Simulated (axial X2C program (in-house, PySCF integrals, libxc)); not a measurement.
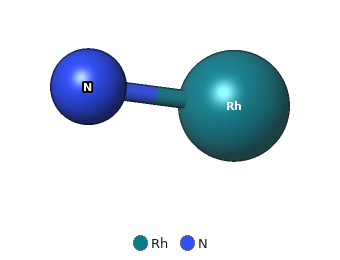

Fig. 1: The molecule at the reference distance of 1.678 Å.

**Relativistic diatomic calculation, with input and output: RhN⁻**

- system: RhN⁻, single determinant with Ω = 3/2.
- method: HF, two-component X2C with atomic mean-field Coulomb and Gaunt terms, Rh dyall-acv3z, N dyall-av3z (cores contracted) (axial X2C program (in-house, PySCF integrals, libxc))

What the run reported:

- outcome: not converged in a step after the SCF shown
- hardware: 1 thread of Arm Neoverse V1, 24 GiB of memory available, shared host
- wall time: 13 s
- peak memory: 0.98 GiB

What went wrong:

The SCF whose log is shown converged, but a later step did not. The run therefore gave no full result. Hartree–Fock lacks correlation, so it usually binds too weakly.

The input:
```
{"zs": [45, 7], "q": -1, "bas": ["dyall-acv3z", "dyall-av3z"], "levels": ["PBE0", "HF", "TPSSh"], "cc": true, "r0": 1.7, "thr": -2.0, "nmax": 90, "npts": 10, "nst": 2, "ntry": 6}
```

The line is the task of a batch: nuclear charges, charge, bases, the levels to run, a first guess of the distance and further settings. This report covers HF with spin-orbit coupling. The log is that of the reference distance 1.678 Å.

The run was one of a batch that the task file lists, launched with:
```bash
python <driver script> task.json out
```

Log:
```
two-component X2C + atomic mean field  HF
basis functions 216  fitting functions 1014  grid points 5075
iter        total energy     max residual
   1      -4833.620701901     4.60e-01
   2      -4833.651264156     9.72e-03
   3      -4833.655710193     6.02e-02
   4      -4833.658993151     5.93e-02
   5      -4833.661943803     1.11e-02
   6      -4833.664830841     3.81e-02
   7      -4833.665962018     2.57e-02
   8      -4833.667130911     3.72e-03
   9      -4833.667634631     1.26e-02
  10      -4833.667907094     8.30e-03
  11      -4833.667995949     8.69e-04
  12      -4833.668037826     2.75e-03
  13      -4833.668060369     2.59e-03
  14      -4833.668075297     6.78e-04
  15      -4833.668084916     8.59e-04
  16      -4833.668091308     1.22e-03
  17      -4833.668095260     6.70e-04
  18      -4833.668097294     1.43e-04
  19      -4833.668098252     3.00e-04
  20      -4833.668098689     2.39e-04
  21      -4833.668098882     6.39e-05
  22      -4833.668098963     4.66e-05
  23      -4833.668099001     6.41e-05
  24      -4833.668099025     3.39e-05
  25      -4833.668099043     1.07e-05
  26      -4833.668099057     3.01e-05
  27      -4833.668099066     2.73e-05
  28      -4833.668099073     9.12e-06
  29      -4833.668099078     7.54e-06
  30      -4833.668099080     1.18e-05
  31      -4833.668099080     5.17e-06
  32      -4833.668099081     9.92e-07
converged
one-electron -6873.82849128  Coulomb 2087.48813906  exact exchange -144.24051603  xc functional 0.00000000  nuclear repulsion 99.33898775  atomic mean-field constant -2.42621858
correlated 15  virtual 297  natural virtual 90  E(MP2) -0.567855738  MP2 remainder -0.053055599
iter   CCSD correlation   residual
   1     -0.452800403   2.94e-01
   2     -0.482466420   1.59e-01
   3     -0.497576988   7.56e-02
   4     -0.502754064   3.97e-02
   5     -0.505556823   1.97e-02
   6     -0.506009795   6.63e-03
   7     -0.506149570   2.99e-03
   8     -0.506194305   1.59e-03
   9     -0.506175903   1.08e-03
  10     -0.506197607   7.37e-04
  11     -0.506179456   5.50e-04
  12     -0.506186181   4.10e-04
  13     -0.506183882   2.71e-04
  14     -0.506182675   1.44e-04
  15     -0.506184264   7.02e-05
  16     -0.506183672   3.81e-05
  17     -0.506182703   2.19e-05
  18     -0.506182406   1.31e-05
  19     -0.506181786   7.96e-06
  20     -0.506181786   4.65e-06
(T) -0.029903003281161137  T1 0.1194  D1 0.3034  max T2 0.067
```

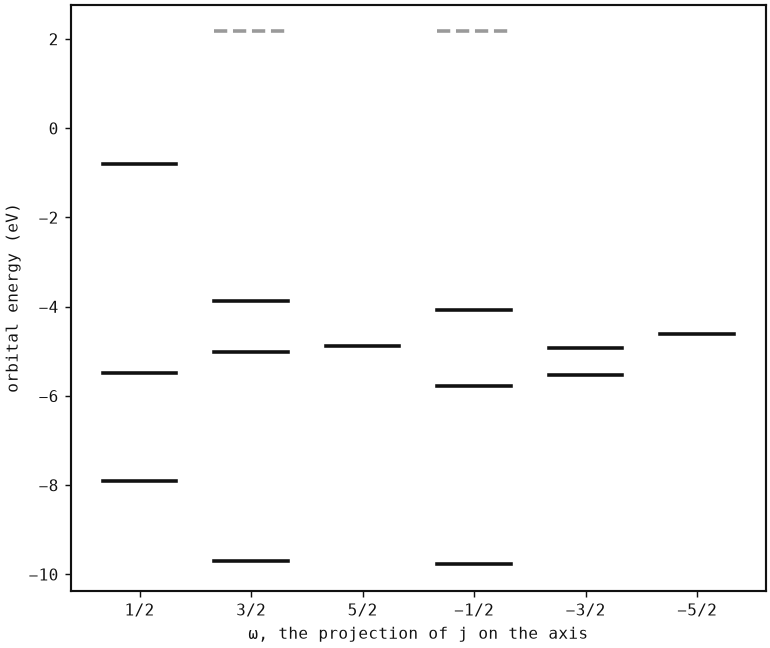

Fig. 2: Orbital energies near the frontier at 1.68 Å, filled (solid) and empty (dashed). The highest filled spinor (1/2; 65 % Rh s, 18 % Rh p) lies at −0.80 eV, the lowest empty one (−1/2; 100 % Rh p) at 2.17 eV.
